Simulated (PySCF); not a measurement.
## Spin–spin coupling calculation of C$_{6}$H$_{7}$NO

System: C$_{6}$H$_{7}$NO.
Method: LDA/6-31G-J indirect spin-spin coupling, non-relativistic, gas phase (PySCF 2.14.0).

The geometry comes from this level: GFN2-xTB. Figures and captions count atoms from 1; the log counts them from 0 in places.

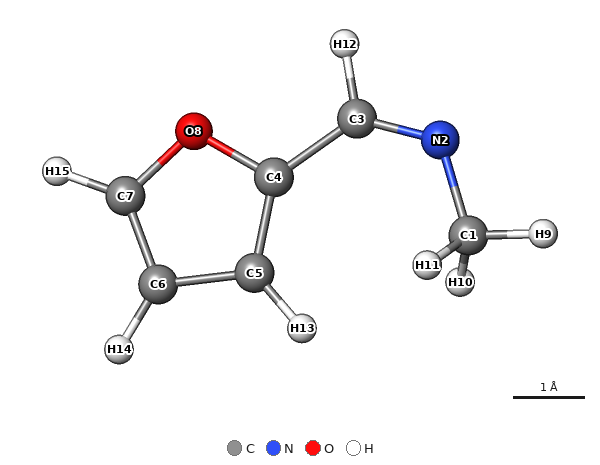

Fig. 1: The structure as given in the input (ball-and-stick view, seen at a tilt; atoms are numbered from 1 in the order of the input). Bond lengths as drawn: C–C 1.36 to 1.45 Å, C–H 1.07 to 1.09 Å, C–N 1.26 to 1.43 Å and C–O 1.33 to 1.36 Å.

The input:
```
{"job": {"kind": "j", "xc": "LDA", "basis": "6-31G-J"}, "charge": 0, "multiplicity": 1}
C      2.367647     0.320669    -0.605130
N      1.529366    -0.190239    -1.649162
C      0.294473    -0.405684    -1.488887
C     -0.558646    -0.224192    -0.332593
C     -0.368534     0.222834     0.957418
C     -1.624484     0.153297     1.594176
C     -2.492501    -0.326845     0.658810
O     -1.866288    -0.555847    -0.497019
H      3.375839     0.408780    -1.009434
H      2.388079    -0.349953     0.258534
H      2.033238     1.305239    -0.266120
H     -0.232214    -0.794203    -2.356048
H      0.541992     0.559506     1.405813
H     -1.849127     0.422498     2.605725
H     -3.543253    -0.537871     0.702006
```

The first line tells a small driver script what to run in PySCF; the rest is the geometry in Å.

Machine: 1 CPU thread, shared host.

Launched with:
```bash
OMP_NUM_THREADS=1 python <driver script> task.json out
```

Output:
```
coarse grid: 13008 points
cycle   1  E = -359.6145740033  dE =  1.266e+00  |g| = 6.069e-01  |ddm| = 4.282e+00
cycle   2  E = -359.4323021459  dE =  1.823e-01  |g| = 1.080e+00  |ddm| = 2.540e+00
cycle   3  E = -359.6777020580  dE = -2.454e-01  |g| = 3.102e-01  |ddm| = 1.727e+00
cycle   4  E = -359.6978817522  dE = -2.018e-02  |g| = 1.270e-01  |ddm| = 4.876e-01
cycle   5  E = -359.7012077887  dE = -3.326e-03  |g| = 5.204e-02  |ddm| = 2.083e-01
cycle   6  E = -359.7018072335  dE = -5.994e-04  |g| = 7.849e-03  |ddm| = 5.930e-02
cycle   7  E = -359.7018154845  dE = -8.251e-06  |g| = 5.224e-03  |ddm| = 1.330e-02
cycle   8  E = -359.7018221641  dE = -6.680e-06  |g| = 1.264e-03  |ddm| = 6.751e-03
final grid: 127056 points
cycle   9  E = -359.6369901048  dE = -1.803e-04  |g| = 7.439e-03  |ddm| = 5.267e-02
cycle  10  E = -359.6369636953  dE =  2.641e-05  |g| = 1.241e-02  |ddm| = 2.246e-02
cycle  11  E = -359.6369985010  dE = -3.481e-05  |g| = 4.364e-03  |ddm| = 1.771e-02
cycle  12  E = -359.6370029512  dE = -4.450e-06  |g| = 8.763e-04  |ddm| = 5.485e-03
cycle  13  E = -359.6370030762  dE = -1.250e-07  |g| = 4.908e-04  |ddm| = 1.493e-03
cycle  14  E = -359.6370031263  dE = -5.001e-08  |g| = 1.609e-04  |ddm| = 7.025e-04
cycle  15  E = -359.6370031327  dE = -6.437e-09  |g| = 1.925e-05  |ddm| = 2.009e-04
cycle  16  E = -359.6370031328  dE = -9.788e-11  |g| = 8.117e-06  |ddm| = 3.769e-05
```

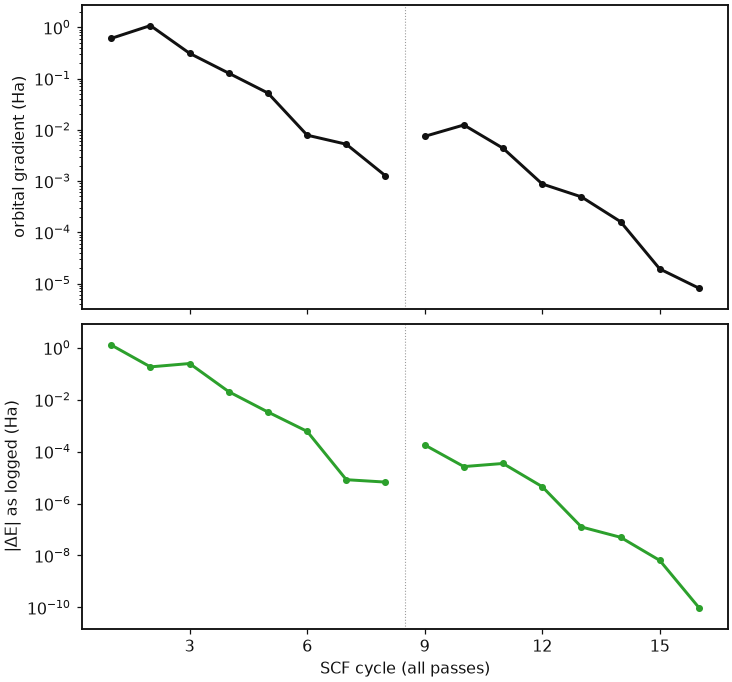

Fig. 2: Convergence of the self-consistent field: orbital gradient and size of the energy change against the SCF cycle. The dotted line marks the change from a coarse to the final integration grid. The first 8 cycles use a coarse grid, the final grid takes over at cycle 9, and the field converges after 16 cycles in all.

```
converged SCF energy = -359.6370031328

Indirect spin-spin couplings (Hz)
  i      j    bonds     total        FC       PSO       DSO        SD
  0 C    1 N    1     11.587    11.139     0.957    -0.087    -0.422
  0 C    2 C    2     -3.882    -3.223    -0.602    -0.057         -
  0 C    3 C    3      8.708     8.641     0.025     0.041         -
  0 C    4 C    4     -0.610    -0.688     0.025     0.052         -
  0 C    6 C    5      0.250     0.273     0.032    -0.055         -
  0 C    7 O    4      0.190     0.154     0.007     0.029         -
  0 C    8 H    1    123.389   121.714     0.903     0.772         -
  0 C    9 H    1    104.345   102.409     1.070     0.866         -
  0 C   10 H    1    104.377   102.442     1.070     0.865         -
  0 C   11 H    3     15.242    15.775     0.045    -0.577         -
  0 C   12 H    5      1.217     1.021    -0.168     0.364         -
  0 C   14 H    6      0.151     0.309     0.088    -0.246         -
  1 N    2 C    1      4.112    -2.345     7.530    -0.095    -0.977
  1 N    3 C    2      5.361     5.486    -0.186     0.003     0.059
  1 N    4 C    3     -1.783    -1.046    -0.117     0.005    -0.624
  1 N    5 C    4     -0.155    -0.192    -0.024     0.027     0.034
  1 N    6 C    4     -0.829     0.263    -0.487     0.033    -0.638
  1 N    7 O    3     -0.743    -1.444     0.441    -0.016     0.275
  1 N    8 H    2     -3.965    -4.517     0.490     0.047     0.015
  1 N    9 H    2      1.034     0.958     0.047     0.066    -0.037
  1 N   10 H    2      1.034     0.959     0.046     0.066    -0.038
  1 N   11 H    2    -14.284   -15.777     1.442     0.139    -0.088
  1 N   12 H    4      0.168     0.024     0.122     0.004     0.019
  2 C    3 C    1     50.406    53.163    -3.097     0.341         -
  2 C    4 C    2      3.906     3.607     0.307    -0.009         -
  2 C    5 C    3      1.113     1.031     0.156    -0.074         -
  2 C    6 C    3      3.797     3.671     0.213    -0.088         -
  2 C    7 O    2    -14.616   -14.679     0.087    -0.024         -
  2 C    8 H    3     12.362    12.833     0.106    -0.577         -
  2 C    9 H    3      3.181     3.571    -0.305    -0.085         -
  2 C   10 H    3      3.181     3.571    -0.304    -0.086         -
  2 C   11 H    1    154.493   153.206     0.104     1.183         -
  2 C   12 H    3      0.143     0.254    -0.040    -0.071         -
  2 C   13 H    4     -0.151     0.056     0.141    -0.347         -
  3 C    4 C    1     53.294    59.977    -7.007     0.324         -
  3 C    5 C    2      4.051     4.178    -0.159     0.032         -
  3 C    6 C    2      3.203     3.903    -0.702     0.002         -
  3 C    7 O    1     38.185    31.942     6.432    -0.189         -
  3 C    8 H    4     -1.210    -1.056     0.111    -0.265         -
  3 C    9 H    4     -1.203    -1.327    -0.120     0.245         -
  3 C   10 H    4     -1.204    -1.329    -0.119     0.244         -
  3 C   11 H    2      5.332     5.666    -0.357     0.023         -
  3 C   12 H    2     12.979    14.220    -1.017    -0.224         -
  3 C   13 H    3      5.418     5.904     0.027    -0.513         -
  3 C   14 H    3      7.539     8.189    -0.019    -0.631         -
  4 C    5 C    1     39.945    44.823    -5.139     0.261         -
  4 C    6 C    2      3.282     3.395    -0.126     0.013         -
  4 C    7 O    2      2.340     0.700     1.641    -0.000         -
  4 C    8 H    5      1.818     1.936     0.081    -0.199         -
  4 C    9 H    5      1.691     1.572    -0.229     0.348         -
  4 C   10 H    5      1.685     1.566    -0.228     0.346         -
  4 C   11 H    3      4.953     5.122     0.268    -0.438         -
  4 C   12 H    1    153.726   152.201     0.415     1.111         -
  4 C   13 H    2      3.882     4.930    -0.676    -0.372         -
  4 C   14 H    3      3.760     4.341     0.020    -0.600         -
  5 C    6 C    1     54.588    61.634    -7.312     0.265         -
  5 C    7 O    2      3.433     1.846     1.578     0.009         -
  5 C    8 H    6      0.262     0.395     0.101    -0.235         -
  5 C   11 H    4      0.810     1.069     0.105    -0.364         -
  5 C   12 H    2      3.469     4.466    -0.663    -0.334         -
  5 C   13 H    1    153.303   151.752     0.556     0.996         -
  5 C   14 H    2     11.866    13.096    -0.731    -0.499         -
  6 C    7 O    1     38.104    30.881     7.386    -0.162         -
  6 C    8 H    6     -0.182    -0.028     0.111    -0.266         -
  6 C   11 H    4     -0.538    -0.329     0.136    -0.345         -
  6 C   12 H    3      6.110     6.610     0.061    -0.562         -
  6 C   13 H    2     11.684    13.043    -0.960    -0.398         -
  6 C   14 H    1    176.481   175.168     0.201     1.112         -
  7 O    8 H    5     -0.232    -0.347    -0.039     0.154         -
  7 O   11 H    3     -0.860    -0.796     0.085    -0.149         -
  7 O   12 H    3     -2.538    -3.068     0.221     0.309         -
  7 O   13 H    3     -2.237    -2.838     0.275     0.326         -
  7 O   14 H    2    -21.987   -23.102     0.964     0.152         -
  8 H    9 H    2     -9.270    -7.927     1.030    -2.373         -
  8 H   10 H    2     -9.304    -7.961     1.031    -2.373         -
  8 H   11 H    4     -2.179    -0.949     0.591    -1.821         -
  8 H   13 H    7     -0.517    -0.023     0.336    -0.830         -
  8 H   14 H    7     -0.641    -0.025     0.373    -0.988         -
  9 H   10 H    2    -13.239   -12.177     0.993    -2.055         -
  9 H   11 H    4     -3.462    -2.252     0.556    -1.767         -
  9 H   12 H    6      0.935    -0.488    -1.014     2.437         -
  9 H   13 H    7     -0.237    -0.029     0.157    -0.365         -
  9 H   14 H    7     -0.901    -0.335     0.311    -0.876         -
 10 H   11 H    4     -3.471    -2.260     0.557    -1.768         -
 10 H   12 H    6      0.931    -0.483    -1.008     2.421         -
 10 H   13 H    7     -0.238    -0.029     0.158    -0.367         -
 10 H   14 H    7     -0.901    -0.336     0.310    -0.875         -
 11 H   12 H    4     -1.053     0.024     0.667    -1.743         -
 11 H   13 H    5     -0.200     0.719     0.545    -1.464         -
 11 H   14 H    5     -0.683    -0.002     0.370    -1.051         -
 12 H   13 H    3      3.622     4.212     0.226    -0.816         -
 12 H   14 H    4     -1.148     0.338     0.727    -2.213         -
 13 H   14 H    3      1.102     1.948     0.330    -1.176         -
```

Results in brief:

| quantity | value |
| --- | --- |
| outcome | converged |
| total energy | −359.637003 hartree |
| HOMO | −5.04 eV |
| LUMO | −2.07 eV |
| dipole moment | 3.27 D |
| wall time | 19 s |
| peak memory | 0.47 GiB |

Notes:

Settings chosen away from the usual ones: LDA/6-31G-J.

Hardware used: one thread of Arm Neoverse V1. The machine was shared with other jobs.
